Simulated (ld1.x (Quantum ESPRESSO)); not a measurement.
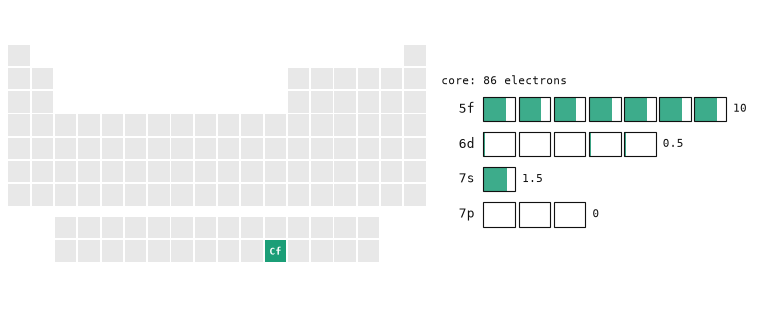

Left, the place of californium in the periodic table; right, the valence shells of the reference configuration: a box for each of the 2l + 1 orbitals, shaded by the share of the shell that is filled, with the electron count at the right.

# Run report: Cf, pseudopotential generation (part 1 of 2)

- system: californium (Cf, Z = 98), core [Rn], reference valence 5f10 6d0.5 7s1.5 7p0, valence charge 12.
- method: TM potential, LDA (PZ), non-relativistic, made with ld1.x (Quantum ESPRESSO) 7.5

The input:
```
 &input
   title='Cf', zed=98., rel=0, dft='PZ', iswitch=3,
   config='[Rn] 5f10 6d0.5 7s1.5 7p0',
   nld=4, rlderiv=4.55, eminld=-3.0, emaxld=5.0, deld=0.02
 /
 &inputp
   pseudotype=2, tm=.true., lloc=2,
   nlcc=.true., new_core_ps=.true., rcore=0.55,
   file_pseudopw='Cf.UPF', file_wfcaegen='ae.wfc', file_wfcncgen='nc.wfc', file_beta='beta', file_chi='chi'
 /
4
7S  1  0   1.50   0.00  4.20  4.20  0.0
7P  2  1   0.00   0.00  4.10  4.10  0.0
5F  4  3  10.00   0.00  1.05  1.05  0.0
6D  3  2   0.50   0.00  3.00  3.00  0.0
 &test
   configts(1)='5f10 6d0.5 7s1.5 7p0'
 /
```

Input of the test run:
```
 &input
   title='Cf', zed=98., rel=0, dft='PZ', iswitch=2,
   config='[Rn] 5f10 6d0.5 7s1.5 7p0'
 /
 &test
   file_pseudo='Cf.UPF', nconf=10,
   configts(1)='5f10 6d0.5 7s1.5 7p0',
   configts(2)='5f10 6d0 7s2 7p0',
   configts(3)='5f10 6d0 7s1 7p0',
   configts(4)='5f10 6d0 7s0 7p0',
   configts(5)='5f8 6d0 7s0 7p0',
   configts(6)='5f9 6d0 7s0 7p0',
   configts(7)='5f11 6d0 7s0 7p0',
   configts(8)='5f10 6d0 7s0 7p1',
   configts(9)='5f10 6d0.5 7s1.5 7p0', lsdts(9)=1,
   configts(10)='5f10 6d0 7s2 7p0', lsdts(10)=1
 /
```

Run as:
```bash
ld1.x < Cf.in > Cf.out
```

Log:
```
     Program LD1 v.7.5
     --------------------------- All-electron run ----------------------------

     Cf

     atomic number is 98.00
     dft =PZ   lsd =0 sic =0 latt =0  beta=0.20 tr2=1.0E-14
     Exchange-correlation= PZ
                           (   1   1   0   0   0   0   0)
     mesh =1297 r(mesh) = 100.99111 a.u. xmin = -7.00 dx = 0.01250
     1 Ry =  13.60569312 eV

     n l     nl                  e(Ry)          e(Ha)          e(eV)
     1 0     1S 1( 2.00)     -8414.1263     -4207.0631   -114480.0197
     2 0     2S 1( 2.00)     -1478.0917      -739.0458    -20110.4620
     2 1     2P 1( 6.00)     -1433.5126      -716.7563    -19503.9327
     3 0     3S 1( 2.00)      -379.9086      -189.9543     -5168.9200
     3 1     3P 1( 6.00)      -357.7160      -178.8580     -4866.9736
     4 0     4S 1( 2.00)       -98.5857       -49.2929     -1341.3273
     4 1     4P 1( 6.00)       -88.1021       -44.0510     -1198.6900
     3 2     3D 1(10.00)      -316.1142      -158.0571     -4300.9528
     5 0     5S 1( 2.00)       -21.2709       -10.6354      -289.4048
     5 1     5P 1( 6.00)       -17.0402        -8.5201      -231.8442
     4 2     4D 1(10.00)       -68.4507       -34.2253      -931.3188
     6 0     6S 1( 2.00)        -2.7314        -1.3657       -37.1628
     5 2     5D 1(10.00)        -9.5466        -4.7733      -129.8885
     4 3     4F 1(14.00)       -41.0070       -20.5035      -557.9284
     6 1     6P 1( 6.00)        -1.5960        -0.7980       -21.7142
     5 3     5F 1(10.00)        -0.8342        -0.4171       -11.3493
     6 2     6D 1( 0.50)        -0.1515        -0.0758        -2.0613
     7 0     7S 1( 1.50)        -0.2303        -0.1152        -3.1337
     7 1     7P 1( 0.00)        -0.0896        -0.0448        -1.2192

     final scf error:  9.6E-15 reached in  49 iterations

     Etot =  -59622.453902 Ry,  -29811.226951 Ha, -811204.811026 eV

     Ekin =   59606.990439 Ry,   29803.495219 Ha,  810994.419893 eV
     Encl = -141515.626179 Ry,  -70757.813090 Ha,-1925418.181906 eV
     Eh   =   23231.049936 Ry,   11615.524968 Ha,  316074.536353 eV
     Exc  =    -944.868097 Ry,    -472.434048 Ha,  -12855.585367 eV

     normalization and overlap integrals

     s(1S/1S) =  1.000000  <r> =   0.0154  <r2> =    0.0003  r(max) =   0.0102
     s(2S/2S) =  1.000000  <r> =   0.0644  <r2> =    0.0049  r(max) =   0.0552
     s(2P/2P) =  1.000000  <r> =   0.0543  <r2> =    0.0036  r(max) =   0.0430
     s(3S/3S) =  1.000000  <r> =   0.1596  <r2> =    0.0290  r(max) =   0.1499
     s(3P/3P) =  1.000000  <r> =   0.1511  <r2> =    0.0264  r(max) =   0.1391
     s(4S/4S) =  1.000000  <r> =   0.3369  <r2> =    0.1275  r(max) =   0.3214
     s(4P/4P) =  1.000000  <r> =   0.3352  <r2> =    0.1271  r(max) =   0.3174
     s(3D/3D) =  1.000000  <r> =   0.1305  <r2> =    0.0198  r(max) =   0.1083
     s(5S/5S) =  1.000000  <r> =   0.6829  <r2> =    0.5208  r(max) =   0.6473
     s(5P/5P) =  1.000000  <r> =   0.7080  <r2> =    0.5622  r(max) =   0.6637
     s(4D/4D) =  1.000000  <r> =   0.3289  <r2> =    0.1240  r(max) =   0.3058
     s(6S/6S) =  1.000000  <r> =   1.5643  <r2> =    2.7400  r(max) =   1.4050
     s(5D/5D) =  1.000000  <r> =   0.7759  <r2> =    0.6832  r(max) =   0.7065
     s(4F/4F) =  1.000000  <r> =   0.3111  <r2> =    0.1122  r(max) =   0.2535
     s(6P/6P) =  1.000000  <r> =   1.7820  <r2> =    3.5918  r(max) =   1.5528
     s(5F/5F) =  1.000000  <r> =   1.0890  <r2> =    1.4476  r(max) =   0.8311
     s(6D/6D) =  1.000000  <r> =   3.3086  <r2> =   13.5722  r(max) =   2.2592
     s(7S/7S) =  1.000000  <r> =   4.7342  <r2> =   25.4104  r(max) =   4.0150
     s(7P/7P) =  1.000000  <r> =   6.3251  <r2> =   45.7385  r(max) =   5.2858

     ------------------------ End of All-electron run ------------------------

     --------------------- Generating NC pseudopotential ---------------------

      Generating local pot.: lloc=2, matching radius rcloc =   3.0000

      Computing core charge for nlcc:

       r > 0.55 : true rho core
      Core charge pseudized with two Bessel functions
      Integrated core pseudo-charge :  43.64

      Wfc   7S  rcut= 4.221  Using Troullier-Martins method

      Wfc   7P  rcut= 4.117  Using Troullier-Martins method

      Wfc   5F  rcut= 1.041  Using Troullier-Martins method

     ------------------- End of pseudopotential generation -------------------

     --------------------------- All-electron run ----------------------------

     Cf

     atomic number is 98.00
     dft =PZ   lsd =0 sic =0 latt =0  beta=0.20 tr2=1.0E-14
     Exchange-correlation= PZ
                           (   1   1   0   0   0   0   0)
     mesh =1297 r(mesh) = 100.99111 a.u. xmin = -7.00 dx = 0.01250
     1 Ry =  13.60569312 eV

     n l     nl                  e(Ry)          e(Ha)          e(eV)
     1 0     1S 1( 2.00)     -8414.1263     -4207.0631   -114480.0197
     2 0     2S 1( 2.00)     -1478.0917      -739.0458    -20110.4620
     2 1     2P 1( 6.00)     -1433.5126      -716.7563    -19503.9327
     3 0     3S 1( 2.00)      -379.9086      -189.9543     -5168.9200
     3 1     3P 1( 6.00)      -357.7160      -178.8580     -4866.9736
     4 0     4S 1( 2.00)       -98.5857       -49.2929     -1341.3273
     4 1     4P 1( 6.00)       -88.1021       -44.0510     -1198.6900
     3 2     3D 1(10.00)      -316.1142      -158.0571     -4300.9528
     5 0     5S 1( 2.00)       -21.2709       -10.6354      -289.4048
     5 1     5P 1( 6.00)       -17.0402        -8.5201      -231.8442
     4 2     4D 1(10.00)       -68.4507       -34.2253      -931.3188
     6 0     6S 1( 2.00)        -2.7314        -1.3657       -37.1628
     5 2     5D 1(10.00)        -9.5466        -4.7733      -129.8885
     4 3     4F 1(14.00)       -41.0070       -20.5035      -557.9284
     6 1     6P 1( 6.00)        -1.5960        -0.7980       -21.7142
     5 3     5F 1(10.00)        -0.8342        -0.4171       -11.3493
     6 2     6D 1( 0.50)        -0.1515        -0.0758        -2.0613
     7 0     7S 1( 1.50)        -0.2303        -0.1152        -3.1337
     7 1     7P 1( 0.00)        -0.0896        -0.0448        -1.2192

     final scf error:  9.6E-15 reached in  49 iterations

     Etot =  -59622.453902 Ry,  -29811.226951 Ha, -811204.811026 eV

     Ekin =   59606.990439 Ry,   29803.495219 Ha,  810994.419893 eV
     Encl = -141515.626179 Ry,  -70757.813090 Ha,-1925418.181906 eV
     Eh   =   23231.049936 Ry,   11615.524968 Ha,  316074.536353 eV
     Exc  =    -944.868097 Ry,    -472.434048 Ha,  -12855.585367 eV

     normalization and overlap integrals

     s(1S/1S) =  1.000000  <r> =   0.0154  <r2> =    0.0003  r(max) =   0.0102
     s(2S/2S) =  1.000000  <r> =   0.0644  <r2> =    0.0049  r(max) =   0.0552
     s(2P/2P) =  1.000000  <r> =   0.0543  <r2> =    0.0036  r(max) =   0.0430
     s(3S/3S) =  1.000000  <r> =   0.1596  <r2> =    0.0290  r(max) =   0.1499
     s(3P/3P) =  1.000000  <r> =   0.1511  <r2> =    0.0264  r(max) =   0.1391
     s(4S/4S) =  1.000000  <r> =   0.3369  <r2> =    0.1275  r(max) =   0.3214
     s(4P/4P) =  1.000000  <r> =   0.3352  <r2> =    0.1271  r(max) =   0.3174
     s(3D/3D) =  1.000000  <r> =   0.1305  <r2> =    0.0198  r(max) =   0.1083
     s(5S/5S) =  1.000000  <r> =   0.6829  <r2> =    0.5208  r(max) =   0.6473
     s(5P/5P) =  1.000000  <r> =   0.7080  <r2> =    0.5622  r(max) =   0.6637
     s(4D/4D) =  1.000000  <r> =   0.3289  <r2> =    0.1240  r(max) =   0.3058
     s(6S/6S) =  1.000000  <r> =   1.5643  <r2> =    2.7400  r(max) =   1.4050
     s(5D/5D) =  1.000000  <r> =   0.7759  <r2> =    0.6832  r(max) =   0.7065
     s(4F/4F) =  1.000000  <r> =   0.3111  <r2> =    0.1122  r(max) =   0.2535
     s(6P/6P) =  1.000000  <r> =   1.7820  <r2> =    3.5918  r(max) =   1.5528
     s(5F/5F) =  1.000000  <r> =   1.0890  <r2> =    1.4476  r(max) =   0.8311
     s(6D/6D) =  1.000000  <r> =   3.3086  <r2> =   13.5722  r(max) =   2.2592
     s(7S/7S) =  1.000000  <r> =   4.7342  <r2> =   25.4104  r(max) =   4.0150
     s(7P/7P) =  1.000000  <r> =   6.3251  <r2> =   45.7385  r(max) =   5.2858

     ------------------------ End of All-electron run ------------------------

     Computing logarithmic derivative in   4.57818
     Computing logarithmic derivative in   4.57818
     Computing the partial wave expansion
     R is outside the sphere for l=    0 j= 0.00
     R is outside the sphere for l=    1 j= 0.00
       no projector for channel:   2
     R is outside the sphere for l=    3 j= 0.00

     ---------------------- Testing the pseudopotential ----------------------

     Cf

     atomic number is 98.00   valence charge is 12.00
     dft =PZ   lsd =0 sic =0 latt =0  beta=0.20 tr2=1.0E-14
     mesh =1297 r(mesh) = 100.99111 xmin = -7.00 dx = 0.01250

     n l     nl             e AE (Ry)        e PS (Ry)    De AE-PS (Ry)
     4 3     5F   1(10.00)       -0.83416       -0.83416        0.00000
     3 2     6D   1( 0.50)       -0.15150       -0.15150        0.00000
     1 0     7S   1( 1.50)       -0.23032       -0.23032        0.00000
     2 1     7P   1( 0.00)       -0.08961       -0.08961        0.00000

     eps = 5.9E-15  iter =  9

     Etot =  -59622.453902 Ry,  -29811.226951 Ha, -811204.811026 eV
     Etotps =  -251.194572 Ry,    -125.597286 Ha,   -3417.676257 eV

     Ekin =     189.303743 Ry,      94.651872 Ha,    2575.608639 eV
     Encl =    -208.591963 Ry,    -104.295982 Ha,   -2838.038237 eV
     Ehrt =      94.889828 Ry,      47.444914 Ha,    1291.041876 eV
     Ecxc =    -176.757981 Ry,     -88.378990 Ha,   -2404.914845 eV
     (Ecc =    -148.974124 Ry,     -74.487062 Ha,   -2026.896211 eV)
     Epseu=    -150.038199 Ry,     -75.019099 Ha,   -2041.373690 eV

     ---------------------- End of pseudopotential test ----------------------
```

Output of the test run (extracts):
```
     ---------------------- Testing the pseudopotential ----------------------

     Cf

     atomic number is 98.00   valence charge is 12.00
     dft =PZ   lsd =0 sic =0 latt =0  beta=0.20 tr2=1.0E-14
     mesh =1297 r(mesh) = 100.99111 xmin = -7.00 dx = 0.01250

     n l     nl             e AE (Ry)        e PS (Ry)    De AE-PS (Ry)
     4 3     5F   1(10.00)       -0.83416       -0.83416        0.00000
     3 2     6D   1( 0.50)       -0.15150       -0.15150        0.00000
     1 0     7S   1( 1.50)       -0.23032       -0.23032        0.00000
     2 1     7P   1( 0.00)       -0.08961       -0.08961        0.00000

     eps = 6.5E-15  iter =  9

     Etot =  -59622.453901 Ry,  -29811.226951 Ha, -811204.811022 eV
     Etotps =  -251.194571 Ry,    -125.597286 Ha,   -3417.676248 eV

     Ekin =     189.303744 Ry,      94.651872 Ha,    2575.608645 eV
     Encl =    -208.591963 Ry,    -104.295981 Ha,   -2838.038234 eV
     Ehrt =      94.889827 Ry,      47.444914 Ha,    1291.041873 eV
     Ecxc =    -176.757981 Ry,     -88.378990 Ha,   -2404.914844 eV
     (Ecc =    -148.974124 Ry,     -74.487062 Ha,   -2026.896211 eV)
     Epseu=    -150.038199 Ry,     -75.019099 Ha,   -2041.373688 eV

     ---------------------- End of pseudopotential test ----------------------

     ---------------------- Testing the pseudopotential ----------------------

     Cf

     atomic number is 98.00   valence charge is 12.00
     dft =PZ   lsd =0 sic =0 latt =0  beta=0.20 tr2=1.0E-14
     mesh =1297 r(mesh) = 100.99111 xmin = -7.00 dx = 0.01250

     n l     nl             e AE (Ry)        e PS (Ry)    De AE-PS (Ry)
     4 3     5F   1(10.00)       -0.90287       -0.92052        0.01765  !
     3 2     6D   1( 0.00)       -0.19185       -0.19640        0.00455
     1 0     7S   1( 2.00)       -0.25180       -0.25212        0.00032
     2 1     7P   1( 0.00)       -0.10181       -0.10181        0.00000

     eps = 1.9E-15  iter =  9

     Etot =  -59622.488764 Ry,  -29811.244382 Ha, -811205.285359 eV
     Etotps =  -251.228466 Ry,    -125.614233 Ha,   -3418.137410 eV
     dEtot_ae =      -0.034863 Ry
     dEtot_ps =      -0.033895 Ry,   Delta E=      -0.000968 Ry

     Ekin =     189.144249 Ry,      94.572125 Ha,    2573.438613 eV
     Encl =    -207.447991 Ry,    -103.723995 Ha,   -2822.473699 eV
     Ehrt =      93.975429 Ry,      46.987715 Ha,    1278.600849 eV
     Ecxc =    -176.650052 Ry,     -88.325026 Ha,   -2403.446398 eV
     (Ecc =    -148.974124 Ry,     -74.487062 Ha,   -2026.896211 eV)
     Epseu=    -150.250102 Ry,     -75.125051 Ha,   -2044.256775 eV

     ---------------------- End of pseudopotential test ----------------------

     ---------------------- Testing the pseudopotential ----------------------

     Cf

     atomic number is 98.00   valence charge is 12.00
     dft =PZ   lsd =0 sic =0 latt =0  beta=0.20 tr2=1.0E-14
     mesh =1297 r(mesh) = 100.99111 xmin = -7.00 dx = 0.01250

     n l     nl             e AE (Ry)        e PS (Ry)    De AE-PS (Ry)
     4 3     5F   1(10.00)       -1.33689       -1.35734        0.02045  !
     3 2     6D   1( 0.00)       -0.58724       -0.59535        0.00811  !
     1 0     7S   1( 1.00)       -0.58855       -0.59061        0.00205
     2 1     7P   1( 0.00)       -0.39519       -0.39519        0.00000

     eps = 4.6E-15  iter =  8

     Etot =  -59622.071942 Ry,  -29811.035971 Ha, -811199.614207 eV
     Etotps =  -250.810685 Ry,    -125.405343 Ha,   -3412.453218 eV
     dEtot_ae =       0.381959 Ry
     dEtot_ps =       0.383886 Ry,   Delta E=      -0.001927 Ry

     Ekin =     189.188666 Ry,      94.594333 Ha,    2574.042936 eV
     Encl =    -202.180134 Ry,    -101.090067 Ha,   -2750.800863 eV
     Ehrt =      89.036870 Ry,      44.518435 Ha,    1211.408333 eV
     Ecxc =    -176.361876 Ry,     -88.180938 Ha,   -2399.525558 eV
     (Ecc =    -148.974124 Ry,     -74.487062 Ha,   -2026.896211 eV)
     Epseu=    -150.494212 Ry,     -75.247106 Ha,   -2047.578066 eV

     ---------------------- End of pseudopotential test ----------------------

     ---------------------- Testing the pseudopotential ----------------------

     Cf

     atomic number is 98.00   valence charge is 12.00
     dft =PZ   lsd =0 sic =0 latt =0  beta=0.20 tr2=1.0E-14
     mesh =1297 r(mesh) = 100.99111 xmin = -7.00 dx = 0.01250

     n l     nl             e AE (Ry)        e PS (Ry)    De AE-PS (Ry)
     4 3     5F   1(10.00)       -1.84236       -1.87265        0.03029  !
     3 2     6D   1( 0.00)       -1.03280       -1.05323        0.02043  !
     1 0     7S   1( 0.00)       -0.92531       -1.03686        0.11155  !
     2 1     7P   1( 0.00)       -0.67764       -0.67764        0.00000

     eps = 7.4E-17  iter =  7

     Etot =  -59621.307602 Ry,  -29810.653801 Ha, -811189.214825 eV
     Etotps =  -250.040589 Ry,    -125.020294 Ha,   -3401.975518 eV
     dEtot_ae =       1.146299 Ry
     dEtot_ps =       1.153982 Ry,   Delta E=      -0.007683 Ry

     Ekin =     189.270711 Ry,      94.635356 Ha,    2575.159215 eV
     Encl =    -195.938748 Ry,     -97.969374 Ha,   -2665.882471 eV
     Ehrt =      83.658686 Ry,      41.829343 Ha,    1138.234413 eV
     Ecxc =    -176.056227 Ry,     -88.028114 Ha,   -2395.366999 eV
     (Ecc =    -148.974124 Ry,     -74.487062 Ha,   -2026.896211 eV)
     Epseu=    -150.975012 Ry,     -75.487506 Ha,   -2054.119676 eV

     ---------------------- End of pseudopotential test ----------------------

     ---------------------- Testing the pseudopotential ----------------------

     Cf

     atomic number is 98.00   valence charge is 12.00
     dft =PZ   lsd =0 sic =0 latt =0  beta=0.20 tr2=1.0E-14
     mesh =1297 r(mesh) = 100.99111 xmin = -7.00 dx = 0.01250

     n l     nl             e AE (Ry)        e PS (Ry)    De AE-PS (Ry)
     4 3     5F   1( 8.00)       -4.25895       -4.76637        0.50743  !
     3 2     6D   1( 0.00)       -2.68571       -2.89369        0.20799  !
     1 0     7S   1( 0.00)       -2.12762       -2.12762        0.00000
     2 1     7P   1( 0.00)       -1.75392       -1.75392        0.00000

     eps = 9.2E-18  iter =  7

     Etot =  -59615.271568 Ry,  -29807.635784 Ha, -811107.090399 eV
     Etotps =  -243.490367 Ry,    -121.745183 Ha,   -3312.855206 eV
     dEtot_ae =       7.182333 Ry
     dEtot_ps =       7.704205 Ry,   Delta E=      -0.521871 Ry

     Ekin =     165.244624 Ry,      82.622312 Ha,    2248.267642 eV
     Encl =    -161.333024 Ry,     -80.666512 Ha,   -2195.047622 eV
     Ehrt =      57.340392 Ry,      28.670196 Ha,     780.155781 eV
     Ecxc =    -171.735499 Ry,     -85.867750 Ha,   -2336.580499 eV
     (Ecc =    -148.974124 Ry,     -74.487062 Ha,   -2026.896211 eV)
     Epseu=    -133.006859 Ry,     -66.503430 Ha,   -1809.650508 eV

     ---------------------- End of pseudopotential test ----------------------

     ---------------------- Testing the pseudopotential ----------------------

     Cf

     atomic number is 98.00   valence charge is 12.00
     dft =PZ   lsd =0 sic =0 latt =0  beta=0.20 tr2=1.0E-14
     mesh =1297 r(mesh) = 100.99111 xmin = -7.00 dx = 0.01250

     n l     nl             e AE (Ry)        e PS (Ry)    De AE-PS (Ry)
     4 3     5F   1( 9.00)       -3.00176       -3.25311        0.25134  !
     3 2     6D   1( 0.00)       -1.81855       -1.92066        0.10211  !
     1 0     7S   1( 0.00)       -1.49590       -1.49590        0.00000
     2 1     7P   1( 0.00)       -1.18197       -1.18197        0.00000

     eps = 3.9E-16  iter =  8

     Etot =  -59618.894373 Ry,  -29809.447186 Ha, -811156.381165 eV
     Etotps =  -247.490523 Ry,    -123.745262 Ha,   -3367.280113 eV
     dEtot_ae =       3.559529 Ry
     dEtot_ps =       3.704048 Ry,   Delta E=      -0.144519 Ry

     Ekin =     178.514340 Ry,      89.257170 Ha,    2428.811323 eV
     Encl =    -179.249286 Ry,     -89.624643 Ha,   -2438.810777 eV
     Ehrt =      70.379887 Ry,      35.189944 Ha,     957.567150 eV
     Ecxc =    -174.028755 Ry,     -87.014378 Ha,   -2367.781837 eV
     (Ecc =    -148.974124 Ry,     -74.487062 Ha,   -2026.896211 eV)
     Epseu=    -143.106709 Ry,     -71.553355 Ha,   -1947.065971 eV

     ---------------------- End of pseudopotential test ----------------------

     ---------------------- Testing the pseudopotential ----------------------

     Cf

     atomic number is 98.00   valence charge is 12.00
     dft =PZ   lsd =0 sic =0 latt =0  beta=0.20 tr2=1.0E-14
     mesh =1297 r(mesh) = 100.99111 xmin = -7.00 dx = 0.01250

     n l     nl             e AE (Ry)        e PS (Ry)    De AE-PS (Ry)
     4 3     5F   1(11.00)       -0.80229       -0.68122       -0.12107  !
     3 2     6D   1( 0.00)       -0.35614       -0.33492       -0.02122  !
     1 0     7S   1( 0.00)       -0.43007       -0.43112        0.00105
     2 1     7P   1( 0.00)       -0.26040       -0.26040        0.00000

     eps = 5.6E-16  iter = 12

     Etot =  -59622.618590 Ry,  -29811.309295 Ha, -811207.051729 eV
     Etotps =  -251.297954 Ry,    -125.648977 Ha,   -3419.082849 eV
     dEtot_ae =      -0.164689 Ry
     dEtot_ps =      -0.103383 Ry,   Delta E=      -0.061306 Ry

     Ekin =     196.933655 Ry,      98.466828 Ha,    2679.418880 eV
     Encl =    -210.650987 Ry,    -105.325494 Ha,   -2866.052686 eV
     Ehrt =      96.303146 Ry,      48.151573 Ha,    1310.271047 eV
     Ecxc =    -177.696420 Ry,     -88.848210 Ha,   -2417.682962 eV
     (Ecc =    -148.974124 Ry,     -74.487062 Ha,   -2026.896211 eV)
     Epseu=    -156.187348 Ry,     -78.093674 Ha,   -2125.037128 eV

     ---------------------- End of pseudopotential test ----------------------
```

(Continued in part 2.) Outcome of the run: generated, with a ghost state.

The run behind this needed 2.6 s of wall time on one thread (processor not recorded).
